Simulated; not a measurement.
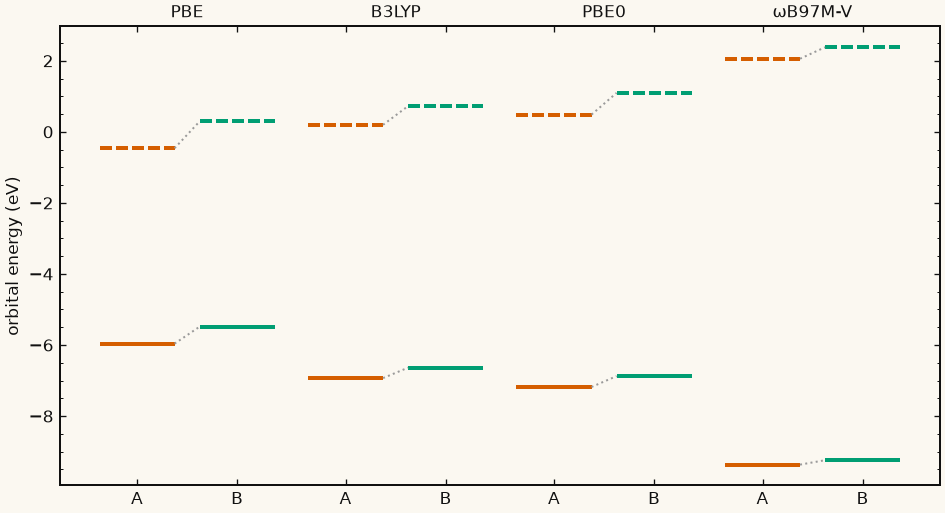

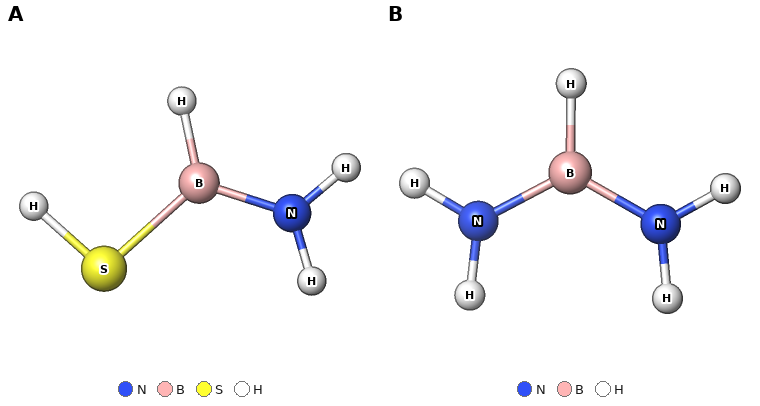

One change: A, BNH₄S (SMILES NBS), becomes B, BN₂H₅ (SMILES NBN). SH on B is replaced by NH₂. HOMO (solid) and LUMO (dashed) computed in def2-TZVPP at PBE0-D4/def2-TZVP geometries, both minima by their frequencies, gas phase. Empty levels above zero depend strongly on the basis.

What does the change do to HOMO and LUMO?

PBE: the HOMO rises by 0.48 eV, the LUMO rises by 0.75 eV, and the separation goes from 5.50 to 5.78 eV. B3LYP: the HOMO rises by 0.29 eV, the LUMO rises by 0.53 eV, and the separation goes from 7.13 to 7.36 eV. PBE0: the HOMO rises by 0.30 eV, the LUMO rises by 0.61 eV, and the separation goes from 7.67 to 7.97 eV. ωB97M-V: the HOMO rises by 0.12 eV, the LUMO rises by 0.32 eV, and the separation goes from 11.42 to 11.62 eV.

Do the functionals agree on the effect?

They agree on the direction for both levels; the HOMO shift lies between 0.12 and 0.48 eV and the LUMO shift between 0.32 and 0.75 eV, while the separations themselves differ by up to 5.9 eV between functionals.
